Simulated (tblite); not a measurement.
# doublet C2H3ClOS+ at 3 levels

Aim: a comparison of 3 runs (IPEA1-xTB, GFN2-xTB, GFN1-xTB) of doublet C2H3ClOS+. 

The calculation is run with tblite 0.8.0.

34 further runs of the same task are left out: 34 set aside as unsound or not needed.

## 1. The molecule

The species is C2H3ClOS+ (8 atoms), meant as a doublet with charge +1. As SMILES of the parent species, `C=C(Cl)[SH]=O`. Geometry: relaxed at GFN2-xTB. This is one conformer, not always the lowest. That shape belongs to the parent species and isn't relaxed for this state.

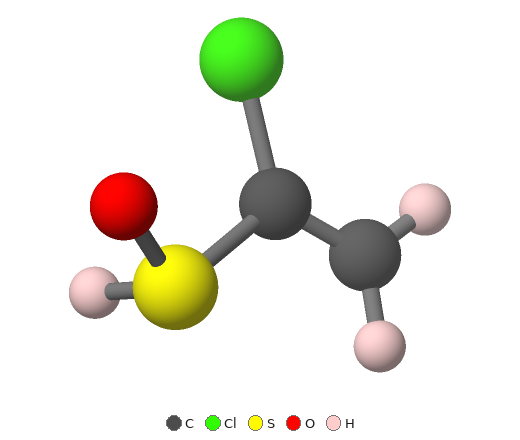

Viewed from a chosen angle; carbon dark grey, chlorine green, sulfur yellow, oxygen red, hydrogen pink.

## 2. Energy and forces at IPEA1-xTB (run 1)

Contents of molecule.xyz:

```xyz
8

C     -0.348660     0.289470     1.332640
C      0.298440     0.160260     0.189980
Cl     1.985520     0.358320    -0.023020
S     -0.619520    -0.217310    -1.375730
O      0.161820     0.306650    -2.481890
H      0.148700     0.513610     2.260240
H     -1.416520     0.161370     1.360240
H     -0.209790    -1.572360    -1.262470
```

Contents of job.py:

```python
"""IPEA1-xTB energy and gradient with ASE"""
import json
import numpy as np
from ase.io import read
from tblite.ase import TBLite
from ase.units import Debye

system = read("molecule.xyz")
start = system.get_positions()

system.calc = TBLite(
    method="IPEA1-xTB",
    charge=1,
    multiplicity=2,
    accuracy=0.1,
    spin_polarization=1.0,
    verbosity=0,
)
print(f"Potential energy: {system.get_potential_energy():.6f} eV")
print(f"Dipole: {np.linalg.norm(system.get_dipole_moment()) / Debye:.4f} D")
for a, q in zip(system, system.get_charges()):
    print(f"{a.symbol}{a.index + 1} {q:+.4f}")
print("Forces (eV/angstrom):")
for a, F in zip(system, system.get_forces()):
    print(f"{a.symbol:<2} {F[0]:11.6f} {F[1]:11.6f} {F[2]:11.6f}")
json.dump(dict(energy=system.get_potential_energy(), forces=system.get_forces().tolist(), dipole=system.get_dipole_moment().tolist(), charges=system.get_charges().tolist(),
               symbols=system.get_chemical_symbols(), start=start.tolist(), final=system.positions.tolist()), open("results.json", "w"))
```

Command:

```console
$ python job.py
```

Log:

```text
Potential energy: -509.439340 eV
Dipole: 2.7616 D
C1 +0.0405
C2 +0.1068
Cl3 +0.1602
S4 +0.3539
O5 -0.1704
H6 +0.1500
H7 +0.1439
H8 +0.2151
Forces (eV/angstrom):
C    -0.360041    0.205334    0.740132
C     1.684606   -0.133128   -2.381522
Cl   -2.447166   -0.090577    0.116342
S     2.600191   -1.538361    1.346932
O    -0.344491   -0.002976   -0.056102
H     0.121359   -0.158094    0.303111
H    -0.270783    0.077886    0.129250
H    -0.983675    1.639915   -0.198143
```

Run time: 1.6 s. Hardware: 1 thread of Intel Xeon at 2.50GHz (Skylake/Cascade Lake), shared host; peak memory 0.089 GiB.

## 3. Energy and gradient at GFN2-xTB (run 2)

Contents of calc.py:

```python
import json
import numpy as np
from tblite.interface import Calculator

symbols = ["C", "C", "Cl", "S", "O", "H", "H", "H"]
numbers = np.array([6, 6, 17, 16, 8, 1, 1, 1])
positions = np.array([
    [-0.348660, 0.289470, 1.332640],
    [0.298440, 0.160260, 0.189980],
    [1.985520, 0.358320, -0.023020],
    [-0.619520, -0.217310, -1.375730],
    [0.161820, 0.306650, -2.481890],
    [0.148700, 0.513610, 2.260240],
    [-1.416520, 0.161370, 1.360240],
    [-0.209790, -1.572360, -1.262470],
]) / 0.529177210903

calculator = Calculator("GFN2-xTB", numbers, positions, charge=1, uhf=1)
calculator.set("accuracy", 0.1)
res = calculator.singlepoint()

print(f"Energy: {res.get('energy') * 27.211386:.8f} eV")
eps = np.atleast_2d(res.get("orbital-energies")) * 27.211386
occ = np.atleast_2d(res.get("orbital-occupations"))
filled = occ.sum(axis=0) if eps.shape[0] == 1 else occ[0]
homo = np.nonzero(filled > 0.5)[0].max()
print(f"HOMO {eps[0, homo]:.4f} eV")
if homo + 1 < eps.shape[1]:
    print(f"LUMO {eps[0, homo + 1]:.4f} eV, gap {eps[0, homo + 1] - eps[0, homo]:.4f} eV")
mu = res.get("dipole") * 2.541746
print(f"Dipole moment: {np.linalg.norm(mu):.4f} D, components " + " ".join(f"{c:.4f}" for c in mu))
q = res.get("charges")
g = res.get("gradient")
print("atom     charge      dE/dx        dE/dy        dE/dz   (Eh/bohr)")
for i, s in enumerate(symbols):
    print(f"{s:<2}{i + 1:<3} {q[i]:9.4f} {g[i, 0]:12.7f} {g[i, 1]:12.7f} {g[i, 2]:12.7f}")
print(f"gradient norm {np.linalg.norm(g):.6f} Eh/bohr")
out = {k: np.asarray(res.get(k)).tolist() for k in ("energy", "gradient", "charges", "dipole", "orbital-energies", "orbital-occupations")}
out.update(symbols=symbols, positions=(positions * 0.529177210903).tolist())
json.dump(out, open("results.json", "w"))
```

Command:

```console
$ python calc.py
```

Log:

```text
------------------------------------------------------------
  cycle        total energy    energy error   density error
------------------------------------------------------------
      1     -16.91920299181  -1.7045891E+01   2.6223445E-01
      2     -17.01880699719  -9.9604005E-02   1.7556852E-01
      3     -17.07241634623  -5.3609349E-02   8.7877434E-02
      4     -17.07184719157   5.6915466E-04   6.1379825E-02
      5     -17.07990993177  -8.0627402E-03   1.9339934E-02
      6     -17.08129636272  -1.3864310E-03   9.8515238E-03
      7     -17.08087329249   4.2307023E-04   1.2746335E-02
      8     -17.08148613487  -6.1284238E-04   6.5264669E-03
      9     -17.08158169118  -9.5556315E-05   5.3385737E-03
     10     -17.08166166226  -7.9971075E-05   3.1053631E-03
     11     -17.08168270152  -2.1039267E-05   6.7396551E-04
     12     -17.08168404838  -1.3468529E-06   3.2579080E-04
     13     -17.08168418967  -1.4129245E-07   9.4201264E-05
     14     -17.08168421371  -2.4042858E-08   5.9910809E-05
     15     -17.08168421610  -2.3877753E-09   3.6203153E-05
     16     -17.08168421879  -2.6856277E-09   3.1236932E-05
     17     -17.08168422216  -3.3793626E-09   8.4538785E-06
     18     -17.08168422247  -3.0209790E-10   1.7248782E-06
------------------------------------------------------------

 total:                                   0.015 sec
Energy: -464.81630291 eV
HOMO -17.0224 eV
LUMO -12.8118 eV, gap 4.2106 eV
Dipole moment: 1.4018 D, components -0.0839 -1.2845 0.5550
atom     charge      dE/dx        dE/dy        dE/dz   (Eh/bohr)
C 1     -0.0655    0.0088110   -0.0018046   -0.0026557
C 2      0.0430   -0.0172449   -0.0091232   -0.0024239
Cl3      0.1427    0.0036134   -0.0009346    0.0015080
S 4      0.7150   -0.0120322    0.0010496    0.0146427
O 5     -0.3215    0.0104239    0.0068168   -0.0108238
H 6      0.1775   -0.0013488    0.0037427   -0.0038296
H 7      0.1546    0.0030654   -0.0018882   -0.0026385
H 8      0.1543    0.0047121    0.0021417    0.0062208
gradient norm 0.035201 Eh/bohr
```

It took 0.35 s on 1 thread of Intel Xeon at 2.50GHz (Skylake/Cascade Lake), shared host.

## 4. Energy and forces at GFN1-xTB (run 3)

Contents of geom.xyz:

```xyz
8

C     -0.348660     0.289470     1.332640
C      0.298440     0.160260     0.189980
Cl     1.985520     0.358320    -0.023020
S     -0.619520    -0.217310    -1.375730
O      0.161820     0.306650    -2.481890
H      0.148700     0.513610     2.260240
H     -1.416520     0.161370     1.360240
H     -0.209790    -1.572360    -1.262470
```

Contents of script.py:

```python
import json
import numpy as np
from tblite.interface import Calculator
from tblite.interface import symbols_to_numbers

symbols = list(map(str, np.loadtxt("geom.xyz", skiprows=2, usecols=0, dtype=str, ndmin=1)))
numbers = np.array(symbols_to_numbers(symbols))
positions = np.loadtxt("geom.xyz", skiprows=2, usecols=(1, 2, 3), ndmin=2) / 0.529177210903

calc = Calculator("GFN1-xTB", numbers, positions, charge=1, uhf=1)
calc.set("verbosity", 0)
calc.set("accuracy", 0.1)
res = calc.singlepoint()

print(f"Energy: {res.get('energy') * 27.211386:.8f} eV")
eps = np.atleast_2d(res.get("orbital-energies")) * 27.211386
occ = np.atleast_2d(res.get("orbital-occupations"))
filled = occ.sum(axis=0) if eps.shape[0] == 1 else occ[0]
homo = np.nonzero(filled > 0.5)[0].max()
print(f"HOMO {eps[0, homo]:.4f} eV")
if homo + 1 < eps.shape[1]:
    print(f"LUMO {eps[0, homo + 1]:.4f} eV, gap {eps[0, homo + 1] - eps[0, homo]:.4f} eV")
mu = res.get("dipole") * 2.541746
print(f"Dipole moment: {np.linalg.norm(mu):.4f} D, components " + " ".join(f"{c:.4f}" for c in mu))
q = res.get("charges")
g = res.get("gradient")
print("atom     charge      dE/dx        dE/dy        dE/dz   (Eh/bohr)")
for i, s in enumerate(symbols):
    print(f"{s:<2}{i + 1:<3} {q[i]:9.4f} {g[i, 0]:12.7f} {g[i, 1]:12.7f} {g[i, 2]:12.7f}")
print(f"gradient norm {np.linalg.norm(g):.6f} Eh/bohr")
out = {k: np.asarray(res.get(k)).tolist() for k in ("energy", "gradient", "charges", "dipole", "orbital-energies", "orbital-occupations")}
out.update(symbols=symbols, positions=(positions * 0.529177210903).tolist())
json.dump(out, open("results.json", "w"))
```

Command:

```console
$ python script.py
```

Log:

```text
Energy: -485.50133725 eV
HOMO -18.3004 eV
LUMO -14.0003 eV, gap 4.3001 eV
Dipole moment: 3.6849 D, components 1.1366 -1.6248 3.1059
atom     charge      dE/dx        dE/dy        dE/dz   (Eh/bohr)
C 1      0.0366    0.0126002   -0.0031357   -0.0164371
C 2      0.1373   -0.0330743   -0.0023330    0.0342420
Cl3      0.3532    0.0209179   -0.0009589   -0.0028154
S 4      0.3095   -0.0079993    0.0260695   -0.0238307
O 5     -0.3067   -0.0069673   -0.0022761    0.0076639
H 6      0.1245   -0.0023557    0.0020139   -0.0050498
H 7      0.1199    0.0059054   -0.0013207   -0.0023797
H 8      0.2257    0.0109732   -0.0180589    0.0086067
gradient norm 0.071965 Eh/bohr
```

Run time: 0.44 s. Hardware: 1 thread of Intel Xeon at 2.50GHz (Skylake/Cascade Lake), shared host.

## 5. The series

```csv
run,level,spin polarization,energy (Eh),largest force (eV/Å),wall time
1,IPEA1-xTB,1,-18.721550,3.308,1.6 s
2,GFN2-xTB,–,-17.081684,1.011,0.35 s
3,GFN1-xTB,–,-17.841845,2.451,0.44 s
```

## 6. Summary of results

```
                                    quantity         value
                         run 3: total energy  -17.84185 Eh
run 3: HOMO energy (as the program lists it)     -18.30 eV
run 3: LUMO energy (as the program lists it)     -14.00 eV
             run 3: largest force on an atom    2.451 eV/Å
```

**Reading.** Force-field and semi-empirical energies have zeros of their own, so their totals don't compare. All runs together took 2.4 s, the longest 1.6 s.
